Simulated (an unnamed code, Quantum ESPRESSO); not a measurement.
# 1T-SiS2, layer by layer, part 4 of 7

Aim: screening, gap and ionisation potential of 1T-SiS2 against the number of layers.

Quantum ESPRESSO 7.5; plane-wave DFT, RPBE, GBRV ultrasoft pseudopotentials made under PBE; geometry by the unnamed code with PAW datasets.

So far. Step 6 (Potential by pp.x, 1 layer): The slope in the vacuum is 0.100 eV/Å for an applied 0.10 V/Å, as it should be. Step 7 (Bands along a path, 1 layer: no field): Along this path the valence top lies between Γ and M and the conduction bottom at M.

## 9. Geometry from the unnamed code, 2 layers

Level of this step: plane-wave DFT, PBE-D3(BJ), unnamed-code PAW (unnamed code).

System of this step: 1T-SiS2, 2 layers, AA stacking. The cell holds 6 atoms: 4 S and 2 Si. Its edges and angles: a = 3.300 Å, b = 3.300 Å, c = 23.878 Å, α = 90.0°, β = 90.0°, γ = 120.0°. It derives from SiS2. Vacuum lies along c.

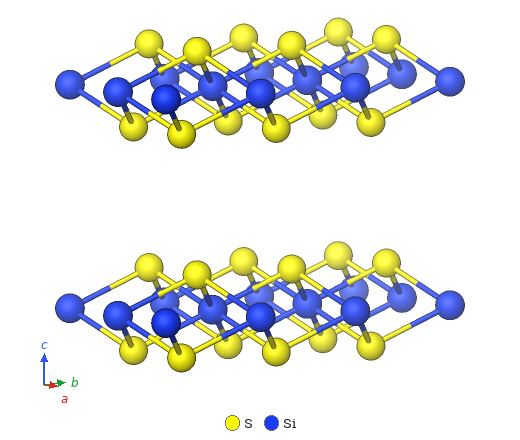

The cell of this step (sulfur yellow, silicon blue). 2×3×1 cells are drawn. Some periodic images of atoms are drawn too.

input.yaml reads:

```yaml
crystal:
  lattice:
    - [3.3, 0.0, 0.0]
    - [-1.65, 2.8578838325, 0.0]
    - [0.0, 0.0, 23.877708764]
  atoms:
    - { symbol: S, position: [0.6666666667, 0.3333333333, 0.3559805542] }
    - { symbol: Si, position: [0.0, 0.0, 0.3934392233] }
    - { symbol: S, position: [0.3333333333, 0.6666666667, 0.4308978924] }
    - { symbol: S, position: [0.6666666667, 0.3333333333, 0.5691021076] }
    - { symbol: Si, position: [0.0, 0.0, 0.6065607767] }
    - { symbol: S, position: [0.3333333333, 0.6666666667, 0.6440194458] }
kpoints:
  mp_grid: { grid: [12, 12, 1] }
hamiltonian:
  xc: pbe
  dispersion: d3bj
scf:
  occupations: { method: fermi_dirac, width: 0.05 }
  convergence: { dr2_threshold: 1.0e-08 }
efield:
  axis: 3
  dipole_correction: true
  ramp_position: 0.97
  ramp_width: 0.04
relax:
  f_tol: 0.01
  cell: { fix: [c, alpha, beta] }
output:
  write_potential: true
  write_density: true
  volumetric_format: npy
```

Run with:

```console
dft run input.yaml --threads 4 --pin off --max-ram 8192MiB --backend cpu --events-out ev --progress --plain --runs-dir out
```

Numbers of over 12 decimals in the logs are rounded to 6 here.

What it wrote:

```text
[...]
Crystal: 6 atoms, lattice volume = 225.191 Å³
Basis set: ecut = 420 eV, 4519 PW (Γ), exchange–correlation on 48×48×320 points (8 copies of the dense FFT grid, shifted against one another)
Bands: 22, of which v1, the nominal top of the filled ones, is band 16 counted from 1 (15 counted from 0)
Symmetry: 6 space group operations
k-points: 19 of 144 (time reversal used)
[...]
SCF iter   1: F=—  HF=-4879.264602 eV  |F-HF|=—  |Δ(HF+E_count)|=         —  Δρ=3.13e-3  dr2=1.63e-2  ethr=1.77e-3  p=0.000 e·Å  D=2.19e-4 V/Å  ΔV_dip=-0.01 eV  dr2_dipole=5.85e-7  V_vac-E_F(+/−)=4.78/4.79 eV  ⟨swp⟩=10.5  Hψ=3395  notcnv=0
[...]
SCF iter  10: F=-4879.257990 eV  HF=-4879.257990 eV  |F-HF|=2.74e-9  |Δ(HF+E_count)|=   1.17e-8  Δρ=6.86e-7  dr2=1.07e-9  ethr=3.13e-11  p=0.000 e·Å  D=1.99e-6 V/Å  ΔV_dip=-0.00 eV  dr2_dipole=3.02e-11  V_vac-E_F(+/−)=4.77/4.77 eV  ⟨swp⟩=10.9  Hψ=3329  notcnv=0
SCF 1 converged in 10 iterations: F = -4879.257990 eV  dr2 = 1.07e-9
[...]
relax step   1: F+E_penalty+E_count = -4879.25798991 eV  Δ(F+E_penalty+E_count) = +0.000e0 eV  max|allowed force component| = 6.348e0 eV/Å  Δτ_max = 0.0000 Å  P = +17.396 GPa  Ω = 225.191 Å³  fix = [c, alpha, beta]  reactions: c +15.931 GPa  (10 SCF iters, accepted)
Crystal: 6 atoms, lattice volume = 230.736 Å³
Basis set: ecut = 420 eV, 4579 PW (Γ), exchange–correlation on 48×48×320 points (8 copies of the dense FFT grid, shifted against one another)
[...]
SCF iter  11: F=-4883.321825 eV  HF=-4883.321825 eV  |F-HF|=6.21e-10  |Δ(HF+E_count)|=   1.46e-9  Δρ=2.60e-7  dr2=6.25e-10  ethr=3.13e-11  p=0.000 e·Å  D=1.92e-6 V/Å  ΔV_dip=-0.00 eV  dr2_dipole=9.55e-11  V_vac-E_F(+/−)=5.54/5.54 eV  ⟨swp⟩=9.4  Hψ=2750  notcnv=0
SCF 2 converged in 11 iterations: F = -4883.321825 eV  dr2 = 6.25e-10
[...]
relax step   2: F+E_penalty+E_count = -4883.32182529 eV  Δ(F+E_penalty+E_count) = -4.064e0 eV  max|allowed force component| = 3.367e0 eV/Å  Δτ_max = 0.1948 Å  P = +6.403 GPa  Ω = 230.736 Å³  energy of the carried Pulay correction = -2.894e-4 eV  fix = [c, alpha, beta]  reactions: c +10.383 GPa  (11 SCF iters, accepted)
Crystal: 6 atoms, lattice volume = 224.760 Å³
[...]
SCF iter  11: F=-4884.735009 eV  HF=-4884.735009 eV  |F-HF|=3.58e-9  |Δ(HF+E_count)|=   1.65e-9  Δρ=9.80e-7  dr2=4.69e-9  ethr=3.13e-11  p=0.000 e·Å  D=5.88e-7 V/Å  ΔV_dip=-0.00 eV  dr2_dipole=5.33e-14  V_vac-E_F(+/−)=5.67/5.67 eV  ⟨swp⟩=10.2  Hψ=3118  notcnv=0
SCF 3 converged in 11 iterations: F = -4884.735009 eV  dr2 = 4.69e-9
[...]
relax step   3: F+E_penalty+E_count = -4884.73500947 eV  Δ(F+E_penalty+E_count) = -1.413e0 eV  max|allowed force component| = 7.883e-1 eV/Å  Δτ_max = 0.1944 Å  P = +1.477 GPa  Ω = 224.760 Å³  energy of the carried Pulay correction = +2.282e-5 eV  fix = [c, alpha, beta]  reactions: c +3.771 GPa  (11 SCF iters, accepted)
[...]
relax step   4: F+E_penalty+E_count = -4884.88526926 eV  Δ(F+E_penalty+E_count) = -1.503e-1 eV  max|allowed force component| = 1.317e-1 eV/Å  Δτ_max = 0.2000 Å  P = +0.141 GPa  Ω = 222.006 Å³  energy of the carried Pulay correction = +1.695e-4 eV  fix = [c, alpha, beta]  reactions: c +0.597 GPa  (11 SCF iters, accepted)
[...]
relax step   5: F+E_penalty+E_count = -4884.91358317 eV  Δ(F+E_penalty+E_count) = -2.831e-2 eV  max|allowed force component| = 1.955e-1 eV/Å  Δτ_max = 0.1972 Å  P = +0.014 GPa  Ω = 222.871 Å³  energy of the carried Pulay correction = +1.232e-4 eV  fix = [c, alpha, beta]  reactions: c +0.603 GPa  (11 SCF iters, accepted)
[...]
relax step   6: F+E_penalty+E_count = -4884.91985490 eV  Δ(F+E_penalty+E_count) = -6.272e-3 eV  max|allowed force component| = 3.940e-2 eV/Å  Δτ_max = 0.0149 Å  P = -0.010 GPa  Ω = 221.100 Å³  energy of the carried Pulay correction = +2.182e-4 eV  fix = [c, alpha, beta]  reactions: c -0.033 GPa  (8 SCF iters, accepted)
[...]
relax step   7: F+E_penalty+E_count = -4884.91992457 eV  Δ(F+E_penalty+E_count) = -6.967e-5 eV  max|allowed force component| = 2.901e-4 eV/Å  Δτ_max = 0.0036 Å  P = -0.003 GPa  Ω = 221.132 Å³  energy of the carried Pulay correction = +2.164e-4 eV  fix = [c, alpha, beta]  reactions: c -0.007 GPa  (7 SCF iters, accepted)
[...]
SCF iter   4: F=-4884.919786 eV  HF=-4884.919786 eV  |F-HF|=1.10e-9  |Δ(HF+E_count)|=   4.50e-9  Δρ=1.11e-6  dr2=1.94e-9  ethr=3.13e-11  p=-0.000 e·Å  D=-1.11e-6 V/Å  ΔV_dip=0.00 eV  dr2_dipole=4.13e-12  V_vac-E_F(+/−)=5.68/5.68 eV  ⟨swp⟩=10.8  Hψ=3320  notcnv=0
SCF 8 converged in 4 iterations: F = -4884.919786 eV  dr2 = 1.94e-9
relax step   8: F+E_penalty+E_count = -4884.91978588 eV  Δ(F+E_penalty+E_count) = +1.387e-4 eV  max|allowed force component| = 2.694e-4 eV/Å  Δτ_max = 0.0000 Å  P = -0.006 GPa  Ω = 221.132 Å³  fix = [c, alpha, beta]  reactions: c -0.010 GPa  stress off target by 4.16e-3 GPa on what of the cell is left free  SCF on the basis re-selected at this cell (its energy is not comparable with the rows above)  (4 SCF iters)
basis re-selected at this cell: Δ(F+E_penalty+E_count) = +1.387e-4 eV, ΔP = -0.003 GPa vs the last step (what re-selecting the basis moved, of the pressure what is left beyond the Pulay correction that the steps carried, after the strain that the cell walked since its last selection, with what the two solves' SCF thresholds leave and, on support functions, any second-order correction that the steps lacked; it is no m [...]
[...]
SCF converged after 4 iterations
Free energy (F): -4884.919786 eV
[...]
Internal energy: -4884.919786 eV  (E = F + TS)
E sigma→0 (E₀):  -4884.919786 eV
Entropy (-TS):   -0.000000 eV (-0.000 meV/atom)
Fermi energy:    0.498399 eV
Dipole field:    D = 0.000001 V/Å  (p = 0.000002 e·Å, saw-weighted, corrected)
Work function:   Φ+ = 5.6795 eV   Φ− = 5.6796 eV
[...]
--- Forces (eV/Å), atoms counted from 1 ---
  atom   1  S      0.00000000     0.00000000     0.00021913
  atom   2  Si     0.00000000    -0.00000000     0.00015092
  atom   3  S      0.00000000    -0.00000000     0.00007360
  atom   4  S      0.00000000     0.00000000    -0.00012203
  atom   5  Si     0.00000000     0.00000000    -0.00005335
  atom   6  S      0.00000000    -0.00000000    -0.00026963
  max |Σ_I F_I| component: 1.36e-6 eV/Å
--- Stress (GPa, compression-positive) ---
       -0.004156      -0.000000       0.000000
        0.000000      -0.004156       0.000000
        0.000000       0.000000      -0.010229
  P = ⅓ Tr σ = -0.0062 GPa (-0.062 kbar)
--- Band table (eV; the first three rows and the last of 19) ---
  k-point 0: bands = [... 12 lower, -0.5879, -0.5879, -0.5787, -0.5787, 3.7369, 4.0257, 4.4004, 4.4291, ... 2 higher]
  k-point 1: bands = [... 12 lower, -0.8190, -0.7159, -0.2936, -0.2601, 4.0392, 4.0890, 4.7675, 4.8798, ... 2 higher]
  k-point 2: bands = [... 12 lower, -1.5782, -0.7741, -0.2701, -0.2112, 3.4150, 3.5562, 5.3106, 5.5052, ... 2 higher]
  k-point 18: bands = [... 12 lower, -1.5894, -1.5894, -1.1490, -1.1490, 2.5983, 3.1704, 5.8835, 5.8835, ... 2 higher]
--- Relaxed structure (7 steps of the walk, 7 accepted, 1 SCFs on fresh bases) ---
[...]
cell:  # Å, volume = 221.1320 Å³
    - [3.270123, 0.0, 0]
    - [-1.635062, 2.832010, 0]
    - [0, 0, 23.877708764]
  atoms:
    - { symbol: S, position: [0.666667, 0.333333, 0.323694] }
    - { symbol: Si, position: [-7.627069291257914e-18, 0, 0.379198] }
    - { symbol: S, position: [0.333333, 0.666667, 0.434611] }
    - { symbol: S, position: [0.666667, 0.333333, 0.565389] }
    - { symbol: Si, position: [7.627012939091283e-18, 0, 0.620802] }
    - { symbol: S, position: [0.333333, 0.666667, 0.676306] }
```

Run time: 18 s. Hardware: 4 threads of Arm Neoverse V2, shared host; peak memory 0.46 GiB; 67 s of CPU time.

Step by step:

```tsv
step	energy less that of the first step (eV)	largest force component (eV/Å)	pressure (GPa)	volume (Å³)
1	0.0000	6.3484	17.40	225.19
2	-4.0638	3.3669	6.40	230.74
3	-5.4770	0.7883	1.48	224.76
4	-5.6273	0.1317	0.14	222.01
5	-5.6556	0.1955	0.01	222.87
6	-5.6619	0.0394	-0.01	221.10
7	-5.6619	0.0003	0.00	221.13
8*	-5.6618	0.0003	-0.01	221.13
```

Relaxation steps marked * repeat the geometry before them on a plane-wave basis chosen anew for their cell, so energy and pressure can jump there.

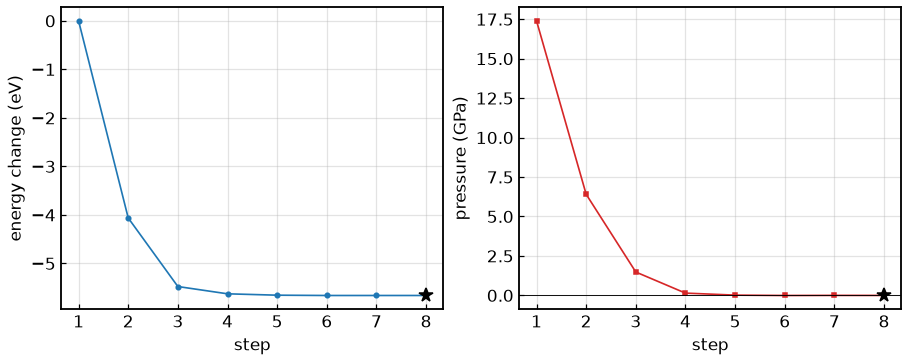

Energy and pressure along the relaxation. Stars mark steps on a basis chosen anew.

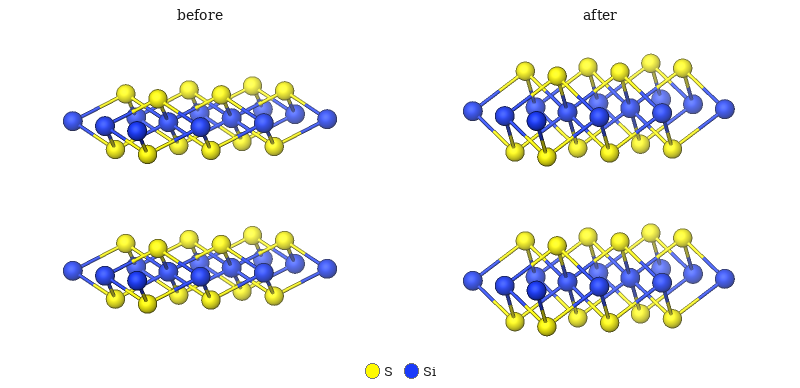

Before and after, at one scale.

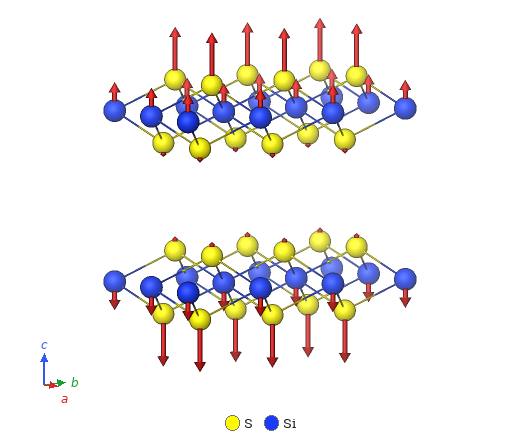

Displacements in the relaxation, exaggerated, measured against the changing cell; the longest in the cell stands for 0.77 Å. 2×3×1 cells are drawn. Some periodic images of atoms are drawn too.

```tsv
cell as run	before	after	change
a (Å)	3.300	3.270	-0.9 %
b (Å)	3.300	3.270	-0.9 %
```

The atoms that moved most (Å, along periodic axes as changes of fractional coordinates times the final cell, across vacuum about the mean position):

```tsv
atom	dx	dy	dz	length
S6	0.000	0.000	0.771	0.771
S1	0.000	0.000	-0.771	0.771
Si2	0.000	0.000	-0.340	0.340
Si5	0.000	0.000	0.340	0.340
S3	0.000	0.000	0.089	0.089
S4	0.000	0.000	-0.089	0.089
```

The relaxed structure:

```xyz
6
Lattice="3.2701 0.0000 0.0000 -1.6351 2.8320 0.0000 0.0000 0.0000 23.8777" Properties=species:S:1:pos:R:3
S     1.6351    0.9440    7.7291
Si    0.0000    0.0000    9.0544
S     0.0000    1.8880   10.3775
S     1.6351    0.9440   13.5002
Si    0.0000    0.0000   14.8233
S     0.0000    1.8880   16.1486
```

Numbers from this step:

| Item | Value |
| --- | --- |
| free energy | -4884.9198 eV |
| Fermi energy | 0.4984 eV |
| gap by band count | 1.375 eV |
| dipole along the normal | 1.81e-6 e·Å |
| vacuum level at the upper face over a Fermi level inside the gap | 5.680 eV |
| vacuum level at the lower face over a Fermi level inside the gap | 5.680 eV |

## 10. Ground state, 2 layers: no field

Level of this step: plane-wave DFT, RPBE, GBRV ultrasoft pseudopotentials made under PBE (Quantum ESPRESSO 7.5). input_dft overrides the functional of the files.

n2.f0.in reads:

```
&control
  prefix = 'n2.f0'
  outdir = './out'
  pseudo_dir = './pseudo'
  calculation = 'scf'
  tprnfor = .true.
  tefield = .true.
  dipfield = .true.
/
&system
  ibrav = 0
  nat = 6
  ntyp = 2
  ecutwfc = 40
  ecutrho = 200
  input_dft = 'rpbe'
  occupations = 'smearing'
  smearing = 'fd'
  degauss = 0.004
  edir = 3
  emaxpos = 0.97
  eopreg = 0.04
  eamp = 0.0
  nbnd = 20
/
&electrons
  conv_thr = 1e-09
  mixing_beta = 0.4
  electron_maxstep = 120
  mixing_mode = 'plain'
/
ATOMIC_SPECIES
  S   32.0600  s_pbe_v1.4.uspp.F.UPF
  Si  28.0850  si_pbe_v1.uspp.F.UPF
CELL_PARAMETERS angstrom
  3.27012317570822 0.00000000000000 0.00000000000000
  -1.63506158785411 2.83200974366756 -0.00000000000000
  0.00000000000000 -0.00000000000000 23.87770876400000
ATOMIC_POSITIONS crystal
  S   0.666666666667 0.333333333333 0.323693984844
  Si  -0.000000000000 -0.000000000000 0.379197583078
  S   0.333333333333 0.666666666667 0.434611342065
  S   0.666666666667 0.333333333333 0.565388707610
  Si  0.000000000000 -0.000000000000 0.620802311698
  S   0.333333333333 0.666666666667 0.676306070704
K_POINTS automatic
  12 12 1 0 0 0
```

Run with:

```console
OMP_NUM_THREADS=1 mpirun -n 4 pw.x -nk 4 -in n2.f0.in > n2.f0.out
```

What it wrote:

```text
[banner, memory and clock lines left out]
Program PWSCF v.7.5 starts
[...]
number of electrons       =        32.00
     number of Kohn-Sham states=           20
     kinetic-energy cutoff     =      40.0000  Ry
     charge density cutoff     =     200.0000  Ry
[...]
number of k points=    74  Fermi-Dirac smearing, width (Ry)=  0.0040
[...]
Dense  grid:    71099 G-vectors     FFT dimensions: (  27,  27, 216)
[...]
negative rho (up, down):  4.150E-04 0.000E+00
[...]
Starting wfcs are   24 randomized atomic wfcs
[...]
negative rho (up, down):  4.007E-04 0.000E+00
[...]
estimated scf accuracy    <       0.15093544 Ry
[...]
negative rho (up, down):  4.107E-04 0.000E+00
[...]
estimated scf accuracy    <       0.02934910 Ry
[...]
negative rho (up, down):  4.159E-04 0.000E+00
[...]
estimated scf accuracy    <       0.00334195 Ry
[...]
negative rho (up, down):  4.207E-04 0.000E+00
[...]
estimated scf accuracy    <       0.00087823 Ry
[...]
negative rho (up, down):  4.223E-04 0.000E+00
[...]
estimated scf accuracy    <       0.00050215 Ry
[...]
negative rho (up, down):  4.239E-04 0.000E+00
[...]
estimated scf accuracy    <       0.00003152 Ry
[...]
negative rho (up, down):  4.246E-04 0.000E+00
[...]
estimated scf accuracy    <       0.00002943 Ry
[...]
negative rho (up, down):  4.249E-04 0.000E+00
[...]
estimated scf accuracy    <       0.00000469 Ry
[...]
negative rho (up, down):  4.250E-04 0.000E+00
[...]
estimated scf accuracy    <       0.00000109 Ry
[...]
negative rho (up, down):  4.250E-04 0.000E+00
[...]
estimated scf accuracy    <       0.00000030 Ry
[...]
negative rho (up, down):  4.250E-04 0.000E+00
[...]
estimated scf accuracy    <       0.00000005 Ry
[...]
negative rho (up, down):  4.251E-04 0.000E+00
[...]
estimated scf accuracy    <       0.00000004 Ry
[...]
negative rho (up, down):  4.251E-04 0.000E+00
[...]
Total length         43.3174 bohr
[...]
estimated scf accuracy    <          1.5E-09 Ry
[...]
negative rho (up, down):  4.251E-04 0.000E+00
[...]
Computed dipole along edir(3) :
        Dipole                0.0000 Ry au,          0.0000 Debye
        Dipole field          0.0000 Ry au,
        Potential amp.       -0.0000 Ry
        Total length         43.3174 bohr
[...]
the Fermi energy is     0.5870 ev
!    total energy              =    -115.94224642 Ry
     estimated scf accuracy    <          9.5E-10 Ry
     smearing contrib. (-TS)   =      -0.00000002 Ry
     internal energy E=F+TS    =    -115.94224639 Ry
[...]
one-electron contribution =    -857.01549666 Ry
     hartree contribution      =     437.63823197 Ry
     xc contribution           =     -42.87517797 Ry
     ewald contribution        =     346.31019626 Ry
     electric field correction =       0.00000000 Ry
     convergence has been achieved in  14 iterations
     negative rho (up, down):  4.251E-04 0.000E+00
[...]
Total force =     0.009654     Total SCF correction =     0.000104
[...]
```

Numbers from this step:

```
free energy                          : -1577.4746 eV
Fermi energy                         : 0.587 eV
dipole along the normal              : 0 e·Å
valence top, on the run's zero       : -0.1613 eV
conduction bottom, on the run's zero : 1.286 eV
gap by band count                    : 1.447 eV
```

## 11. Electrostatic potential, 2 layers

n2.f0.pot.in reads:

```
&inputpp
  prefix = 'n2.f0'
  outdir = './out'
  filplot = 'n2.f0.pot.dat'
  plot_num = 11
/
```

Run with:

```console
OMP_NUM_THREADS=1 mpirun -n 4 pp.x -in n2.f0.pot.in > n2.f0.pot.out
```

Numbers from this step:

| Item | Value |
| --- | --- |
| slope of the potential above | 4.02e-5 eV/Å |
| upper vacuum line continued to the top atoms, over the valence top | 6.325 eV |
| slope of the potential below | -2.82e-5 eV/Å |
| lower vacuum line continued to the bottom atoms, over the valence top | 6.325 eV |
| vacuum level at the upper face over the valence top of the mesh | 6.325 eV |
| vacuum level at the lower face over the valence top of the mesh | 6.325 eV |

## 12. Self-consistent run, 2 layers: field 0.1 V/Å

n2.f1.in, as its differences from the input of step 10:

```diff
@@ -1,3 +1,3 @@
 &control
-  prefix = 'n2.f0'
+  prefix = 'n2.f1'
   outdir = './out'
@@ -22,3 +22,3 @@
   eopreg = 0.04
-  eamp = 0.0
+  eamp = 0.00194469
   nbnd = 20
@@ -30,2 +30,3 @@
   mixing_mode = 'plain'
+  startingpot = 'file'
 /
```

Run with:

```console
cp -r out/n2.f0.save out/n2.f1.save
OMP_NUM_THREADS=1 mpirun -n 4 pw.x -nk 4 -in n2.f1.in > n2.f1.out
```

What it wrote:

```text
[banner, memory and clock lines left out]
Program PWSCF v.7.5 starts
[...]
number of electrons       =        32.00
     number of Kohn-Sham states=           20
     kinetic-energy cutoff     =      40.0000  Ry
     charge density cutoff     =     200.0000  Ry
[...]
number of k points=    74  Fermi-Dirac smearing, width (Ry)=  0.0040
[...]
Dense  grid:    71099 G-vectors     FFT dimensions: (  27,  27, 216)
[...]
The initial density is read from file :
[...]
negative rho (up, down):  4.251E-04 0.000E+00
[...]
Starting wfcs are   24 randomized atomic wfcs
[...]
negative rho (up, down):  4.250E-04 0.000E+00
[...]
estimated scf accuracy    <       0.00815404 Ry
[...]
negative rho (up, down):  4.255E-04 0.000E+00
[...]
estimated scf accuracy    <       0.03425303 Ry
[...]
negative rho (up, down):  4.256E-04 0.000E+00
[...]
estimated scf accuracy    <       0.00013689 Ry
[...]
negative rho (up, down):  4.254E-04 0.000E+00
[...]
estimated scf accuracy    <       0.00002853 Ry
[...]
negative rho (up, down):  4.251E-04 0.000E+00
[...]
estimated scf accuracy    <       0.00000794 Ry
[...]
negative rho (up, down):  4.251E-04 0.000E+00
[...]
estimated scf accuracy    <       0.00000032 Ry
[...]
negative rho (up, down):  4.251E-04 0.000E+00
[...]
estimated scf accuracy    <       0.00000032 Ry
[...]
negative rho (up, down):  4.250E-04 0.000E+00
[...]
estimated scf accuracy    <       0.00000002 Ry
[...]
negative rho (up, down):  4.250E-04 0.000E+00
[...]
estimated scf accuracy    <          5.8E-09 Ry
[...]
negative rho (up, down):  4.250E-04 0.000E+00
[...]
estimated scf accuracy    <          1.1E-09 Ry
[...]
negative rho (up, down):  4.249E-04 0.000E+00
[...]
Computed dipole along edir(3) :
        Dipole                0.0888 Ry au,          0.2258 Debye
        Dipole field          0.0007 Ry au,
        E field amplitude [Ha a.u.]:  1.9447E-03
        Potential amp.        0.1037 Ry
        Total length         43.3174 bohr
[...]
the Fermi energy is     0.6015 ev
!    total energy              =    -115.94241905 Ry
     estimated scf accuracy    <          1.8E-10 Ry
     smearing contrib. (-TS)   =      -0.00000003 Ry
     internal energy E=F+TS    =    -115.94241902 Ry
[...]
one-electron contribution =    -857.01450323 Ry
     hartree contribution      =     437.63731490 Ry
     xc contribution           =     -42.87514788 Ry
     ewald contribution        =     346.31019626 Ry
     electric field correction =      -0.00027908 Ry
     convergence has been achieved in  11 iterations
     negative rho (up, down):  4.249E-04 0.000E+00
[...]
Total force =     0.009865     Total SCF correction =     0.000046
[...]
```

Read from the output:

```
free energy                          : -1577.4770 eV
Fermi energy                         : 0.6015 eV
dipole along the normal              : 0.04701 e·Å
valence top, on the run's zero       : -0.1100 eV
conduction bottom, on the run's zero : 1.257 eV
gap by band count                    : 1.367 eV
```

## 13. Potential by pp.x, 2 layers

n2.f1.pot.in reads:

```
&inputpp
  prefix = 'n2.f1'
  outdir = './out'
  filplot = 'n2.f1.pot.dat'
  plot_num = 11
/
```

Run with:

```console
OMP_NUM_THREADS=1 mpirun -n 4 pp.x -in n2.f1.pot.in > n2.f1.pot.out
```

This step gave:

| Item | Value |
| --- | --- |
| slope of the potential above | 0.1000 eV/Å |
| upper vacuum line continued to the top atoms, over the valence top | 6.250 eV |
| slope of the potential below | 0.09997 eV/Å |
| lower vacuum line continued to the bottom atoms, over the valence top | 6.327 eV |

The slope in the vacuum is 0.100 eV/Å for an applied 0.10 V/Å, as it should be.

(Part 4 of 7 ends here.)

[Logs are printed without paths, hosts, clocks, repeated set-up lines and the standing remarks that a program may print on its own settings, such as how far it seeks lower states.]

[Hosts, paths, dates, database ids (printed as entryN), source tags and the programs' standing remarks are cut or masked in the printed files.]

[Maps of the electrostatic potential energy from the unnamed code leave out the sawtooth potential of an applied field or a dipole correction, so their vacuum need not be flat; planar profiles and work functions include it.]
